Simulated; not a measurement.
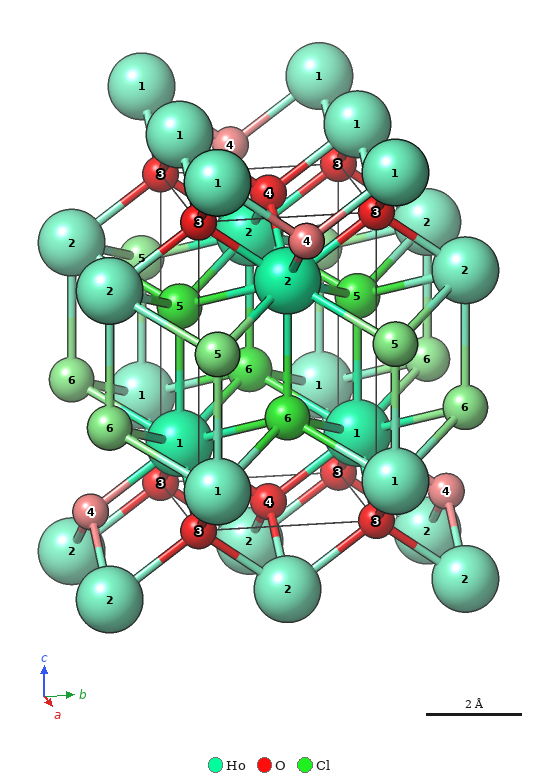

Fig. 1: The structure (ball-and-stick view of the cell of the calculation, seen slightly off an axis; neighbours outside the cell are drawn fainter; atoms are numbered from 1 in the order of the input).

## HoClO: single-point calculation (part 1 of 4)

HoClO (6 atoms in the cell), computed with DFT PBEsol+U+J, spin-orbit coupling, plane waves, PAW, U = 4 eV, J = 0.5 eV on Ho atom 1 f; U = 4 eV, J = 0.5 eV on Ho atom 2 f.

The structure was built on a prototype by a generator; it need not be a known phase. The run did not end well. It belongs to a series of runs on one base structure; here: canted directions held. Figures and captions count atoms from 1; the log counts them from 0 in places.

**Input file**
```yaml
crystal:
  lattice:
    - [3.84292766, 0.0, 0.0]
    - [0.0, 3.84292766, 0.0]
    - [0.0, 0.0, 6.77514692]
  atoms:
    - { symbol: Ho, position: [0.5, 0.0, 0.2058], spin: 4.0, spin_axis: [0.0, 0.0, 1.0] }
    - { symbol: Ho, position: [0.0, 0.5, 0.7942], spin: 4.0, spin_axis: [0.5, 0.0, 0.866025] }
    - { symbol: O, position: [0.0, 0.0, 0.0] }
    - { symbol: O, position: [0.5, 0.5, 0.0] }
    - { symbol: Cl, position: [0.5, 0.0, 0.6497] }
    - { symbol: Cl, position: [0.0, 0.5, 0.3503] }
basis:
  ecutwfc: 420
  ecutrho_ratio: 4
kpoints:
  mp_grid: { grid: [5, 5, 3] }
hamiltonian:
  xc: pbesol
  hubbard:
    sites:
      - { site: 0, l: f, u: 4.0, j: 0.5, starting_ns: [{ occupation_matrix: s0 }] }
      - { site: 1, l: f, u: 4.0, j: 0.5, starting_ns: [{ occupation_matrix: s1 }] }
    occupation_matrices:
      s0:
        spinor_matrix:
          - [[0.97, 0.0], [0.0, 0.0], [0.0, 0.0], [0.0, 0.0], [0.0, 0.0], [0.0, 0.0], [0.0, 0.0], [0.0, 0.0], [0.0, 0.0], [0.0, 0.0], [0.0, 0.0], [0.0, 0.0], [0.0, 0.0], [0.0, 0.0]]
          - [[0.0, 0.0], [0.97, 0.0], [0.0, 0.0], [0.0, 0.0], [0.0, 0.0], [0.0, 0.0], [0.0, 0.0], [0.0, 0.0], [0.0, 0.0], [0.0, 0.0], [0.0, 0.0], [0.0, 0.0], [0.0, 0.0], [0.0, 0.0]]
          - [[0.0, 0.0], [0.0, 0.0], [0.97, 0.0], [0.0, 0.0], [0.0, 0.0], [0.0, 0.0], [0.0, 0.0], [0.0, 0.0], [0.0, 0.0], [0.0, 0.0], [0.0, 0.0], [0.0, 0.0], [0.0, 0.0], [0.0, 0.0]]
          - [[0.0, 0.0], [0.0, 0.0], [0.0, 0.0], [0.97, 0.0], [0.0, 0.0], [0.0, 0.0], [0.0, 0.0], [0.0, 0.0], [0.0, 0.0], [0.0, 0.0], [0.0, 0.0], [0.0, 0.0], [0.0, 0.0], [0.0, 0.0]]
          - [[0.0, 0.0], [0.0, 0.0], [0.0, 0.0], [0.0, 0.0], [0.97, 0.0], [0.0, 0.0], [0.0, 0.0], [0.0, 0.0], [0.0, 0.0], [0.0, 0.0], [0.0, 0.0], [0.0, 0.0], [0.0, 0.0], [0.0, 0.0]]
          - [[0.0, 0.0], [0.0, 0.0], [0.0, 0.0], [0.0, 0.0], [0.0, 0.0], [0.97, 0.0], [0.0, 0.0], [0.0, 0.0], [0.0, 0.0], [0.0, 0.0], [0.0, 0.0], [0.0, 0.0], [0.0, 0.0], [0.0, 0.0]]
          - [[0.0, 0.0], [0.0, 0.0], [0.0, 0.0], [0.0, 0.0], [0.0, 0.0], [0.0, 0.0], [0.97, 0.0], [0.0, 0.0], [0.0, 0.0], [0.0, 0.0], [0.0, 0.0], [0.0, 0.0], [0.0, 0.0], [0.0, 0.0]]
          - [[0.0, 0.0], [0.0, 0.0], [0.0, 0.0], [0.0, 0.0], [0.0, 0.0], [0.0, 0.0], [0.0, 0.0], [0.02, 0.0], [0.0, 0.0], [0.0, 0.0], [0.0, 0.0], [0.0, 0.0], [0.0, 0.0], [0.0, 0.0]]
          - [[0.0, 0.0], [0.0, 0.0], [0.0, 0.0], [0.0, 0.0], [0.0, 0.0], [0.0, 0.0], [0.0, 0.0], [0.0, 0.0], [0.61499, 0.0], [0.0, 0.0], [0.0, 0.0], [0.0, 0.0], [0.45959, 0.0], [0.0, 0.0]]
          - [[0.0, 0.0], [0.0, 0.0], [0.0, 0.0], [0.0, 0.0], [0.0, 0.0], [0.0, 0.0], [0.0, 0.0], [0.0, 0.0], [0.0, 0.0], [0.61499, 0.0], [0.0, 0.0], [0.0, 0.0], [0.0, 0.0], [-0.45959, 0.0]]
          - [[0.0, 0.0], [0.0, 0.0], [0.0, 0.0], [0.0, 0.0], [0.0, 0.0], [0.0, 0.0], [0.0, 0.0], [0.0, 0.0], [0.0, 0.0], [0.0, 0.0], [0.97, 0.0], [0.0, 0.0], [0.0, 0.0], [0.0, 0.0]]
          - [[0.0, 0.0], [0.0, 0.0], [0.0, 0.0], [0.0, 0.0], [0.0, 0.0], [0.0, 0.0], [0.0, 0.0], [0.0, 0.0], [0.0, 0.0], [0.0, 0.0], [0.0, 0.0], [0.02, 0.0], [0.0, 0.0], [0.0, 0.0]]
          - [[0.0, 0.0], [0.0, 0.0], [0.0, 0.0], [0.0, 0.0], [0.0, 0.0], [0.0, 0.0], [0.0, 0.0], [0.0, 0.0], [0.45959, 0.0], [0.0, 0.0], [0.0, 0.0], [0.0, 0.0], [0.37501, 0.0], [0.0, 0.0]]
          - [[0.0, 0.0], [0.0, 0.0], [0.0, 0.0], [0.0, 0.0], [0.0, 0.0], [0.0, 0.0], [0.0, 0.0], [0.0, 0.0], [0.0, 0.0], [-0.45959, 0.0], [0.0, 0.0], [0.0, 0.0], [0.0, 0.0], [0.37501, 0.0]]
      s1:
        spinor_matrix:
          - [[0.90636, 0.0], [0.0, 0.0], [0.0, 0.0], [0.0, 0.0], [0.0, 0.0], [0.0, 0.0], [0.0, 0.0], [0.2375, 0.0], [0.0, 0.0], [0.0, 0.0], [0.0, 0.0], [0.0, 0.0], [0.0, 0.0], [0.0, 0.0]]
          - [[0.0, 0.0], [0.94622, 0.0], [0.0, 0.0], [0.0, 0.0], [0.0, 0.0], [0.03079, 0.0], [0.0, 0.0], [0.0, 0.0], [0.08875, 0.0], [0.0, 0.0], [0.0, 0.0], [0.0, 0.0], [-0.1149, 0.0], [0.0, 0.0]]
          - [[0.0, 0.0], [0.0, 0.0], [0.94622, 0.0], [0.0, 0.0], [0.0, 0.0], [0.0, 0.0], [-0.03079, 0.0], [0.0, 0.0], [0.0, 0.0], [0.08875, 0.0], [0.0, 0.0], [0.0, 0.0], [0.0, 0.0], [0.1149, 0.0]]
          - [[0.0, 0.0], [0.0, 0.0], [0.0, 0.0], [0.97, 0.0], [0.0, 0.0], [0.0, 0.0], [0.0, 0.0], [0.0, 0.0], [0.0, 0.0], [0.0, 0.0], [0.0, 0.0], [0.0, 0.0], [0.0, 0.0], [0.0, 0.0]]
          - [[0.0, 0.0], [0.0, 0.0], [0.0, 0.0], [0.0, 0.0], [0.90636, 0.0], [0.0, 0.0], [0.0, 0.0], [0.0, 0.0], [0.0, 0.0], [0.0, 0.0], [0.0, 0.0], [0.2375, 0.0], [0.0, 0.0], [0.0, 0.0]]
          - [[0.0, 0.0], [0.03079, 0.0], [0.0, 0.0], [0.0, 0.0], [0.0, 0.0], [0.93014, 0.0], [0.0, 0.0], [0.0, 0.0], [-0.1149, 0.0], [0.0, 0.0], [0.0, 0.0], [0.0, 0.0], [0.14875, 0.0], [0.0, 0.0]]
          - [[0.0, 0.0], [0.0, 0.0], [-0.03079, 0.0], [0.0, 0.0], [0.0, 0.0], [0.0, 0.0], [0.93014, 0.0], [0.0, 0.0], [0.0, 0.0], [0.1149, 0.0], [0.0, 0.0], [0.0, 0.0], [0.0, 0.0], [0.14875, 0.0]]
          - [[0.2375, 0.0], [0.0, 0.0], [0.0, 0.0], [0.0, 0.0], [0.0, 0.0], [0.0, 0.0], [0.0, 0.0], [0.08364, 0.0], [0.0, 0.0], [0.0, 0.0], [0.0, 0.0], [0.0, 0.0], [0.0, 0.0], [0.0, 0.0]]
          - [[0.0, 0.0], [0.08875, 0.0], [0.0, 0.0], [0.0, 0.0], [0.0, 0.0], [-0.1149, 0.0], [0.0, 0.0], [0.0, 0.0], [0.63877, 0.0], [0.0, 0.0], [0.0, 0.0], [0.0, 0.0], [0.42881, 0.0], [0.0, 0.0]]
          - [[0.0, 0.0], [0.0, 0.0], [0.08875, 0.0], [0.0, 0.0], [0.0, 0.0], [0.0, 0.0], [0.1149, 0.0], [0.0, 0.0], [0.0, 0.0], [0.63877, 0.0], [0.0, 0.0], [0.0, 0.0], [0.0, 0.0], [-0.42881, 0.0]]
          - [[0.0, 0.0], [0.0, 0.0], [0.0, 0.0], [0.0, 0.0], [0.0, 0.0], [0.0, 0.0], [0.0, 0.0], [0.0, 0.0], [0.0, 0.0], [0.0, 0.0], [0.97, 0.0], [0.0, 0.0], [0.0, 0.0], [0.0, 0.0]]
          - [[0.0, 0.0], [0.0, 0.0], [0.0, 0.0], [0.0, 0.0], [0.2375, 0.0], [0.0, 0.0], [0.0, 0.0], [0.0, 0.0], [0.0, 0.0], [0.0, 0.0], [0.0, 0.0], [0.08364, 0.0], [0.0, 0.0], [0.0, 0.0]]
          - [[0.0, 0.0], [-0.1149, 0.0], [0.0, 0.0], [0.0, 0.0], [0.0, 0.0], [0.14875, 0.0], [0.0, 0.0], [0.0, 0.0], [0.42881, 0.0], [0.0, 0.0], [0.0, 0.0], [0.0, 0.0], [0.41487, 0.0], [0.0, 0.0]]
          - [[0.0, 0.0], [0.0, 0.0], [0.1149, 0.0], [0.0, 0.0], [0.0, 0.0], [0.0, 0.0], [0.14875, 0.0], [0.0, 0.0], [0.0, 0.0], [-0.42881, 0.0], [0.0, 0.0], [0.0, 0.0], [0.0, 0.0], [0.41487, 0.0]]
    ns_hold: { iters: 8 }
scf:
  occupations: { method: gaussian, width: 0.05 }
  lower_state_search: "off"
  max_iter: 150
output:
  forces: true
  stress: true
  eigenvalues: true
  populations: true
  hubbard: { sites: [{ site: 0, l: f }, { site: 1, l: f }] }
  write_density: true
  write_potential: true
  elf: true
  volumetric_format: npy
magnetization:
  noncollinear: true
  spin_orbit: true
  spin_locking: { lock_directions: true }
```

Command:
```bash
dft run input.yaml --threads 4 --pin off --max-ram 6144MiB --backend cpu --events-out ev --progress --plain --runs-dir out
```

**The program's output**
```
Warning: output.stress: scf.convergence.dr2_threshold = 1e-7 eV (the SCF's general default) is looser than the 6e-10 eV advised for a printed stress (1e-10 eV for each atom of the cell: 6). What an SCF threshold leaves in a stress goes as its square root, and in the free energy as the threshold itself, and one threshold admits the most on a small cell: of the crystals measured, under no hybrid functional and no lock of the moments, on runs that ended without the residual-converged pass, on stresses that held no estimate of that error, the worst erred by over 100 MPa in a component at 1e-7 eV an atom and by under 5 at 1e-10. Set scf.convergence.dr2_threshold to 6e-10 eV or tighter. The threshold is an SCF's pass mark: one that does not reach it within its budget of iterations ends unconverged, or closes short of it on a stop that the run arms, and scf.convergence.dr2_threshold's page says what that costs each kind of run
Warning: output.stress: the lock of the moments that magnetization.spin_locking holds to the close lets an SCF meet its threshold on dr2 anywhere within the lock's freeze window, and the stress can move with the moments there: no threshold on dr2 bounds that. The window is the square root of the freeze energy over magnetization.spin_locking.lambda. Set magnetization.spin_locking.freeze_energy_tol to 1e-7 of magnetization.spin_locking.lambda or tighter (1e-7 eV at magnetization.spin_locking.lambda's default), and hold the SCF's own gates tight with it: the threshold on dr2 and, on a non-collinear run, whose gate on the magnetisation can be let go, scf.convergence.magnetization_residual_energy_tol, under 2e-7 eV over the cell's volume in cubic angstroms (a run under these bars is not thereby shown to hold its stress)
Ho: projections on atomic orbitals take those of the free atom [Kr 4d10] 4f11 5s2 5p6 5d0 6s2, of charge +0.00 (hamiltonian.pseudopotentials.projection_atoms); the dataset's partial waves leave at most 4.4e-4 of an orbital's norm unspanned inside its sphere
O: projections on atomic orbitals take those of the free atom [He] 2s2 2p4, of charge +0.00 (hamiltonian.pseudopotentials.projection_atoms); the dataset's partial waves leave at most 1.5e-11 of an orbital's norm unspanned inside its sphere
Cl: projections on atomic orbitals take those of the free atom [Ne] 3s2 3p5, of charge +0.00 (hamiltonian.pseudopotentials.projection_atoms); the dataset's partial waves leave at most 1.4e-11 of an orbital's norm unspanned inside its sphere
band count auto-derived: 86, from the close of a first SCF at 82 (N_el = 68.0; filled up to band 68; 82 by the electrons, moments and atoms)
Engine: dft, x86_64-unknown-linux-gnu
Pseudopotentials: kind: paw_fr
Pseudopotential: Ho, paw_fr, valence charge 21, recommended cutoff 420 eV (normal), Ho.paw#standard-fr
Pseudopotential: O, paw_fr, valence charge 6, recommended cutoff 420 eV (normal), O.paw#standard-fr
Pseudopotential: Cl, paw_fr, valence charge 7, recommended cutoff 420 eV (normal), Cl.paw#standard-fr
Functional definition: PBEsol
  exchange = pbesol_x
  correlation = pbesol_c
Crystal: 6 atoms, lattice volume = 100.056 Å³
Basis set: ecut = 420 eV, 1967 PW (Γ), exchange–correlation on 54×54×96 points (8 copies of the dense FFT grid, shifted against one another)
Bands: 82, of which v1, the nominal top of the filled ones, is band 68 counted from 1 (67 counted from 0)
Symmetry: 1 space group operations + 1 with time reversal
Magnetic group: BNS 6.20 (UNI 27), of the structure as read, at distance tolerance 4.6e-5 Å
k-points: 40 of 75 (time reversal used)
Projection manifold: j_resolved (fully-relativistic pseudo-atomic orbitals)
Non-local potential: Ho, projectors of the file, l = 0: 3, l = 1: 4, l = 2: 4, l = 3: 6
Non-local potential: O, projectors of the file, l = 0: 2, l = 1: 4, l = 2: 2
Non-local potential: Cl, projectors of the file, l = 0: 2, l = 1: 4, l = 2: 4
PAW form: soft (Blöchl's): semilocal exchange-correlation on the pseudo side does not see the compensation charge
PAW frozen core: Ho, regenerated for the run's functional, and the local potential with it (the file was generated under x = pbe(κ = 0.804, μ = 0.2195149727645171), c = pbe(β = 0.06672455060314922))
PAW frozen core: O, regenerated for the run's functional, and the local potential with it (the file was generated under x = pbe(κ = 0.804, μ = 0.2195149727645171), c = pbe(β = 0.06672455060314922))
PAW frozen core: Cl, regenerated for the run's functional, and the local potential with it (the file was generated under x = pbe(κ = 0.804, μ = 0.2195149727645171), c = pbe(β = 0.06672455060314922))
PAW one-centre angular grid: Ho, 590 points (default); XC on 64 Gauss nodes
PAW one-centre angular grid: O, 110 points (default); XC on 64 Gauss nodes
PAW one-centre angular grid: Cl, 110 points (default); XC on 64 Gauss nodes
Initial density: superposition of atomic densities (chi_scale 0.1, normalization cell, long waves kept (reshape's long-wave potential 0.03 eV rms))
Starting moments: Σ|m| = 8 μB on 2 of 6 sites
Initial wavefunctions: pseudopotential atomic-orbital guess
Functional: x = pbesol(κ = 0.804, μ = 0.12345679012345678), c = pbesol(β = 0.046)
```

The run behind this (6 atoms in its input) was stopped at its time limit after 4.7 min of wall time on 4 threads of Intel Xeon Platinum 8375C (Ice Lake), with a peak memory of 1.6 GiB. The host was shared with other jobs. The program was a development build.
